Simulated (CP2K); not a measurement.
# Inner-shell spectrum of disilane, part 2 of 2

Wanted: line positions and strengths at the Si L₂,₃ edge of disilane.

CP2K 2026.2; core excitations of disilane by linear-response TDDFT with core-valence separation.

So far. Step 4 (GW2X correction, Si L₂,₃ edge): The lowest line over the strength cut lies at 104.52 eV, against 100.94 eV (PBEh(45%), aug-pc-1). Step 5 (Another functional, Si L₂,₃ edge): The lowest line over the strength cut lies at 102.07 eV, against 100.94 eV (PBEh(45%), aug-pc-1).

## (6) GW2X on another functional, Si L₂,₃ edge

Level of this step: core excitations by linear-response TDDFT with core-valence separation, all-electron GAPW, BHandHLYP, GW2X correction of the core level, spin-orbit coupling (CP2K).

Changed: functional from PBEh(45%) to BHandHLYP and GW2X switched on. The orbitals of the earlier run with this functional and basis are copied in, so most of the SCF is skipped.

run.inp

```
&GLOBAL
  PROJECT mol
  RUN_TYPE ENERGY
  PRINT_LEVEL LOW
  PREFERRED_DIAG_LIBRARY SCALAPACK
&END GLOBAL
&FORCE_EVAL
  &DFT
    BASIS_SET_FILE_NAME EMSL_BASIS_SETS
    POTENTIAL_FILE_NAME POTENTIAL
    AUTO_BASIS RI_XAS MEDIUM
    CHARGE 0
    &MGRID
      CUTOFF 300
      REL_CUTOFF 50
      NGRIDS 5
    &END MGRID
    &QS
      METHOD GAPW
    &END QS
    &POISSON
      PERIODIC NONE
      PSOLVER WAVELET
    &END POISSON
    &SCF
      SCF_GUESS RESTART
      EPS_SCF 1.0E-07
      MAX_SCF 60
    &END SCF
    &RELATIVISTIC
      METHOD ZORA
      ZORA_TYPE MP
      TRANSFORMATION ATOM
    &END RELATIVISTIC
    &XC
      &XC_FUNCTIONAL
        &HYB_GGA_XC_BHANDHLYP
        &END HYB_GGA_XC_BHANDHLYP
      &END XC_FUNCTIONAL
      &HF
        FRACTION 0.5
        &MEMORY
          MAX_MEMORY 3000
        &END MEMORY
      &END HF
    &END XC
    &XAS_TDP
      &DONOR_STATES
        DEFINE_EXCITED BY_INDEX
        ATOM_LIST 1
        STATE_TYPES 2p
        N_SEARCH 10
        LOCALIZE
      &END DONOR_STATES
      TAMM_DANCOFF T
      N_EXCITED 16
      EXCITATIONS RCS_SINGLET
      EXCITATIONS RCS_TRIPLET
      SOC
      GRID Si 150 200
      &KERNEL
        RI_REGION 3
        &XC_FUNCTIONAL
          &HYB_GGA_XC_BHANDHLYP
          &END HYB_GGA_XC_BHANDHLYP
        &END XC_FUNCTIONAL
        &EXACT_EXCHANGE
          FRACTION 0.5
        &END EXACT_EXCHANGE
      &END KERNEL
      &GW2X
      &END GW2X
    &END XAS_TDP
    &LOCALIZE
    &END LOCALIZE
  &END DFT
  &SUBSYS
    &CELL
      ABC 12 12 12
      PERIODIC NONE
    &END CELL
    &TOPOLOGY
      &CENTER_COORDINATES
      &END CENTER_COORDINATES
    &END TOPOLOGY
    &COORD
      Si   -1.162055    0.118113   -0.017442
      Si    1.162052   -0.118111    0.017439
      H    -1.759966   -0.818354   -1.012565
      H    -1.532086    1.514011   -0.390595
      H    -1.730597   -0.185111    1.327747
      H     1.532089   -1.513989    0.390602
      H     1.759966    0.818349    1.012567
      H     1.730597    0.185093   -1.327753
    &END COORD
    &KIND Si
      BASIS_SET aug-pc-1
      POTENTIAL ALL
    &END KIND
    &KIND H
      BASIS_SET aug-pc-1
      POTENTIAL ALL
    &END KIND
  &END SUBSYS
&END FORCE_EVAL
```

Command:

```sh
$ OMP_NUM_THREADS=2 cp2k.psmp -i run.inp -o run.out
```

Numbers of over 12 decimals in the logs are rounded to 6 here.

The log of the run:

```text
 [... SCF ...]
 Total energy:                                              -584.298745
 [...]
  # Start of calculations for donor state of type 2p for atom   1 of kind Si
    The following localized MO(s) have been associated with the donor state(s)
    based on the overlap with the components of a minimal STO basis:
                                             Spin   MO index     overlap(sum)
                                                1          5          1.35261
[...]
First SOC XAS excitation energy (eV):                    104.398497
    Ionization potentials for XPS (GW2X + SOC):              108.254158
                                                             107.660574
                                                             107.635463
  !===========================================================================!
  !     End of TDDFPT driven X-rays absorption spectroscopy calculations      !
  !===========================================================================!
 ENERGY| Total FORCE_EVAL ( QS ) energy [hartree]           -583.052531
```

Elapsed: 12 s, on 2 threads of Arm Neoverse V2, shared host; peak memory 1.2 GiB.

The closing ENERGY line (-583.053 Ha) differs from the SCF total energy (-584.299 Ha); it is printed after the GW2X step and isn't used here.

The lowest line over the strength cut lies at 104.57 eV, against 100.94 eV (PBEh(45%), aug-pc-1).

Core ionisation energies at this level: Si1 107.64/107.66/108.25 eV; the 2p½ level lies 0.61 eV above the 2p3/2 pair.

## (7) Another basis, Si L₂,₃ edge

Changed: basis from aug-pc-1 to pc-1.

run.inp

```
&GLOBAL
  PROJECT mol
  RUN_TYPE ENERGY
  PRINT_LEVEL LOW
  PREFERRED_DIAG_LIBRARY SCALAPACK
&END GLOBAL
&FORCE_EVAL
  &DFT
    BASIS_SET_FILE_NAME EMSL_BASIS_SETS
    POTENTIAL_FILE_NAME POTENTIAL
    AUTO_BASIS RI_XAS MEDIUM
    CHARGE 0
    &MGRID
      CUTOFF 300
      REL_CUTOFF 50
      NGRIDS 5
    &END MGRID
    &QS
      METHOD GAPW
    &END QS
    &POISSON
      PERIODIC NONE
      PSOLVER WAVELET
    &END POISSON
    &SCF
      SCF_GUESS ATOMIC
      EPS_SCF 1.0E-07
      MAX_SCF 60
    &END SCF
    &RELATIVISTIC
      METHOD ZORA
      ZORA_TYPE MP
      TRANSFORMATION ATOM
    &END RELATIVISTIC
    &XC
      &XC_FUNCTIONAL
        &HYB_GGA_XC_PBEH
          _BETA 0.45
        &END HYB_GGA_XC_PBEH
      &END XC_FUNCTIONAL
      &HF
        FRACTION 0.45
        &MEMORY
          MAX_MEMORY 3000
        &END MEMORY
      &END HF
    &END XC
    &XAS_TDP
      &DONOR_STATES
        DEFINE_EXCITED BY_INDEX
        ATOM_LIST 1
        STATE_TYPES 2p
        N_SEARCH 10
        LOCALIZE
      &END DONOR_STATES
      TAMM_DANCOFF T
      N_EXCITED 16
      EXCITATIONS RCS_SINGLET
      EXCITATIONS RCS_TRIPLET
      SOC
      GRID Si 150 200
      &KERNEL
        RI_REGION 3
        &XC_FUNCTIONAL
          &HYB_GGA_XC_PBEH
            _BETA 0.45
          &END HYB_GGA_XC_PBEH
        &END XC_FUNCTIONAL
        &EXACT_EXCHANGE
          FRACTION 0.45
        &END EXACT_EXCHANGE
      &END KERNEL
    &END XAS_TDP
    &LOCALIZE
    &END LOCALIZE
  &END DFT
  &SUBSYS
    &CELL
      ABC 12 12 12
      PERIODIC NONE
    &END CELL
    &TOPOLOGY
      &CENTER_COORDINATES
      &END CENTER_COORDINATES
    &END TOPOLOGY
    &COORD
      Si   -1.162055    0.118113   -0.017442
      Si    1.162052   -0.118111    0.017439
      H    -1.759966   -0.818354   -1.012565
      H    -1.532086    1.514011   -0.390595
      H    -1.730597   -0.185111    1.327747
      H     1.532089   -1.513989    0.390602
      H     1.759966    0.818349    1.012567
      H     1.730597    0.185093   -1.327753
    &END COORD
    &KIND Si
      BASIS_SET pc-1
      POTENTIAL ALL
    &END KIND
    &KIND H
      BASIS_SET pc-1
      POTENTIAL ALL
    &END KIND
  &END SUBSYS
&END FORCE_EVAL
```

The log of the run:

```text
 [... SCF ...]
 Total energy:                                              -584.098287
 [...]
  # Start of calculations for donor state of type 2p for atom   1 of kind Si
    The following localized MO(s) have been associated with the donor state(s)
    based on the overlap with the components of a minimal STO basis:
                                             Spin   MO index     overlap(sum)
                                                1          5          1.64634
[...]
1         7      1.000
    Calculations done:
    First singlet XAS excitation energy (eV):                101.196595
    First triplet XAS excitation energy (eV):                100.888465
    First SOC XAS excitation energy (eV):                    100.759543
  !===========================================================================!
  !     End of TDDFPT driven X-rays absorption spectroscopy calculations      !
  !===========================================================================!
 ENERGY| Total FORCE_EVAL ( QS ) energy [hartree]           -584.098287
```

Elapsed: 21 s, on 2 threads; peak memory 1.1 GiB; 33 s of CPU time.

The lowest line over the strength cut lies at 100.95 eV, against 100.94 eV (PBEh(45%), aug-pc-1).

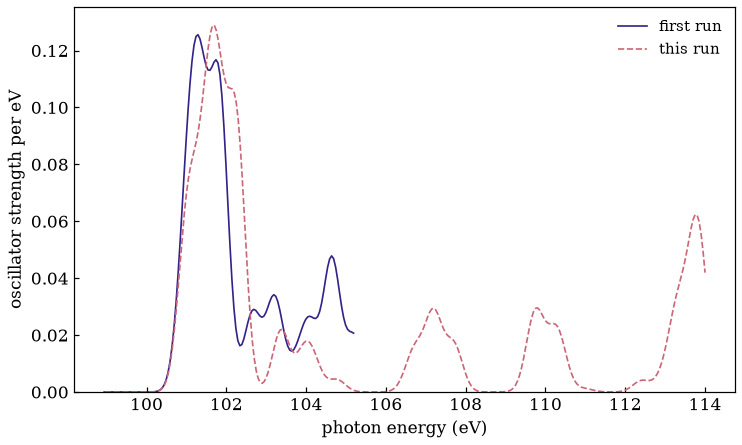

This run beside the first.

## (8) Another basis, Si L₂,₃ edge

Changed: basis from aug-pc-1 to pc-2.

run.inp

```
&GLOBAL
  PROJECT mol
  RUN_TYPE ENERGY
  PRINT_LEVEL LOW
  PREFERRED_DIAG_LIBRARY SCALAPACK
&END GLOBAL
&FORCE_EVAL
  &DFT
    BASIS_SET_FILE_NAME EMSL_BASIS_SETS
    POTENTIAL_FILE_NAME POTENTIAL
    AUTO_BASIS RI_XAS MEDIUM
    CHARGE 0
    &MGRID
      CUTOFF 300
      REL_CUTOFF 50
      NGRIDS 5
    &END MGRID
    &QS
      METHOD GAPW
    &END QS
    &POISSON
      PERIODIC NONE
      PSOLVER WAVELET
    &END POISSON
    &SCF
      SCF_GUESS ATOMIC
      EPS_SCF 1.0E-07
      MAX_SCF 60
    &END SCF
    &RELATIVISTIC
      METHOD ZORA
      ZORA_TYPE MP
      TRANSFORMATION ATOM
    &END RELATIVISTIC
    &XC
      &XC_FUNCTIONAL
        &HYB_GGA_XC_PBEH
          _BETA 0.45
        &END HYB_GGA_XC_PBEH
      &END XC_FUNCTIONAL
      &HF
        FRACTION 0.45
        &MEMORY
          MAX_MEMORY 3000
        &END MEMORY
      &END HF
    &END XC
    &XAS_TDP
      &DONOR_STATES
        DEFINE_EXCITED BY_INDEX
        ATOM_LIST 1
        STATE_TYPES 2p
        N_SEARCH 10
        LOCALIZE
      &END DONOR_STATES
      TAMM_DANCOFF T
      N_EXCITED 16
      EXCITATIONS RCS_SINGLET
      EXCITATIONS RCS_TRIPLET
      SOC
      GRID Si 150 200
      &KERNEL
        RI_REGION 3
        &XC_FUNCTIONAL
          &HYB_GGA_XC_PBEH
            _BETA 0.45
          &END HYB_GGA_XC_PBEH
        &END XC_FUNCTIONAL
        &EXACT_EXCHANGE
          FRACTION 0.45
        &END EXACT_EXCHANGE
      &END KERNEL
    &END XAS_TDP
    &LOCALIZE
    &END LOCALIZE
  &END DFT
  &SUBSYS
    &CELL
      ABC 12 12 12
      PERIODIC NONE
    &END CELL
    &TOPOLOGY
      &CENTER_COORDINATES
      &END CENTER_COORDINATES
    &END TOPOLOGY
    &COORD
      Si   -1.162055    0.118113   -0.017442
      Si    1.162052   -0.118111    0.017439
      H    -1.759966   -0.818354   -1.012565
      H    -1.532086    1.514011   -0.390595
      H    -1.730597   -0.185111    1.327747
      H     1.532089   -1.513989    0.390602
      H     1.759966    0.818349    1.012567
      H     1.730597    0.185093   -1.327753
    &END COORD
    &KIND Si
      BASIS_SET pc-2
      POTENTIAL ALL
    &END KIND
    &KIND H
      BASIS_SET pc-2
      POTENTIAL ALL
    &END KIND
  &END SUBSYS
&END FORCE_EVAL
```

The log of the run:

```text
 [... SCF ...]
 Total energy:                                              -584.102851
 [...]
  # Start of calculations for donor state of type 2p for atom   1 of kind Si
    The following localized MO(s) have been associated with the donor state(s)
    based on the overlap with the components of a minimal STO basis:
                                             Spin   MO index     overlap(sum)
                                                1          5          1.17258
[...]
1         7      1.000
    Calculations done:
    First singlet XAS excitation energy (eV):                100.998055
    First triplet XAS excitation energy (eV):                100.674619
    First SOC XAS excitation energy (eV):                    100.544516
  !===========================================================================!
  !     End of TDDFPT driven X-rays absorption spectroscopy calculations      !
  !===========================================================================!
 ENERGY| Total FORCE_EVAL ( QS ) energy [hartree]           -584.102851
```

Run time: 32 s. Hardware: 2 threads; peak memory 1.4 GiB; 54 s of CPU time.

The lowest line over the strength cut lies at 100.65 eV, against 100.94 eV (PBEh(45%), aug-pc-1).

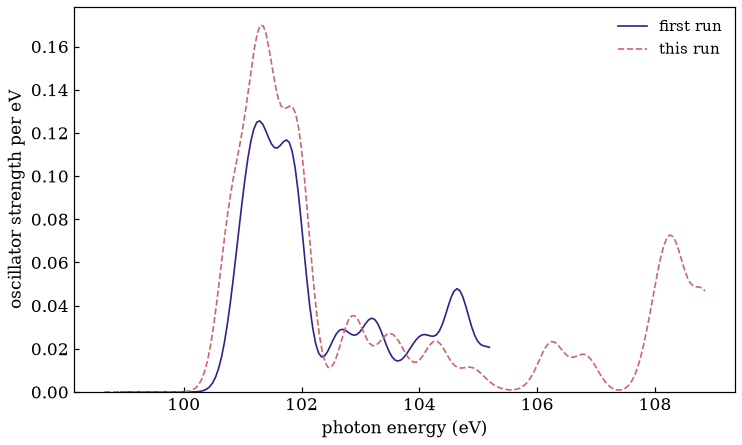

This run beside the first.

## (9) The Si L₂,₃ edge level by level

```tsv
level	exact exchange (%)	Si1 (eV)
PBEh(45%)	45	101.3
BHandHLYP	50	102.3
PBEh(45%) + GW2X	45	104.9
BHandHLYP + GW2X	50	104.8
```

First maxima of the broadened partial spectra.

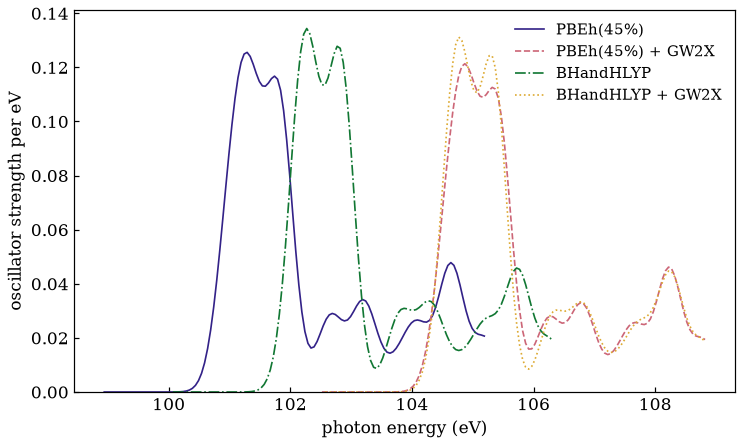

The spectrum at each level.

## (10) Results

* Si L₂,₃ edge, leading lines, PBEh(45%) + GW2X: Si1 104.54 eV

In words: Lines are vertical, at one geometry, with no vibrational structure. GW2X ionisation energies and lines can be off by 1 to 2 eV either way, and a good line position may hide errors that cancel. Rydberg lines, and the discretised continuum above threshold, depend on the basis and the box.

[Banner, clock and machine lines of the logs are left out without a mark of their own.]

[Logs are printed without paths, hosts, clocks, repeated set-up lines and the standing remarks that a program may print on its own settings, such as how far it seeks lower states.]

[Hosts, paths, dates, database ids (printed as entryN), source tags and the programs' standing remarks are cut or masked in the printed files.]
